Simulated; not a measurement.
# KAg (hypothetical): pressure against volume, fitted and tested on a withheld row

System: KAg (hypothetical), 1 K and 1 Ag in the cell, space group Pm-3m. From the study “Grüneisen parameters and expansion of KAg (hypothetical, Pm-3m)”.

Method: DFT PBE, scalar-relativistic, plane waves, PAW. Settings shared by all rows: cutoff 420 eV, 12×12×12 k-mesh, Methfessel-Paxton occupations, smearing width 0.15 eV.

Each row is one run; the cell is scaled evenly and the fractional positions agree within 0.0002.

Results; the value marked ? is withheld (times on 4 threads of Intel Xeon Platinum 8488C (Sapphire Rapids), shared host):

```csv
volume (Å³/atom),pressure (GPa),time
34.069,0.3630,1.1 s
34.596,0.1742,0.85 s
35.649,-0.1592,2.1 s
36.176,?,0.93 s
36.878,-0.4843,0.92 s
```

Q: Choose a law, fit it, and give the withheld pressure (volume = 36.176 Å³/atom).

**Law.** The bulk modulus is B = −dP/d ln V, and it changes with volume, so the pressure is fitted as a parabola in u = ln(V/35.649). In symbols, P = c0 + c1 u + c2 u², with pressure in GPa.

**Fit.** Least squares on 4 rows gives c0 = -0.15949, c1 = -10.4105 and c2 = 24.4789.

```csv
volume (Å³/atom),u,computed,fit,computed − fit
34.069,-0.045333,0.3630,0.36276,0.00024
34.596,-0.029983,0.1742,0.17465,-0.00045
35.649,0,-0.1592,-0.15949,0.00029
36.878,0.033894,-0.4843,-0.48422,-0.00008
```

At V = 35.649, where u = 0, the slope gives B = −dP/d ln V = 10.4 GPa. The fit crosses zero pressure at u = -0.0148, V = 35.13 Å³/atom.

**Prediction.** At volume = 36.176 Å³/atom, u = 0.014675, so the law predicts -0.30699 GPa. The computed value is -0.3063 GPa, 0.00069 above the prediction (0.2 % of it). The row lies between fitted rows, so this is an interpolation.

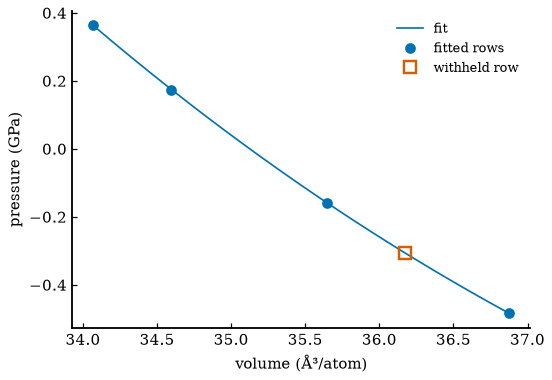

The rows, the fitted law and the withheld row.

[Logs are printed without paths, hosts, clocks, repeated set-up lines and the standing remarks that a program may print on its own settings, such as how far it seeks lower states.]

[Hosts, paths, dates, database ids (printed as entryN), source tags and the programs' standing remarks are cut or masked in the printed files.]

[A step with changed settings may run another functional than the one named; its input shows which.]
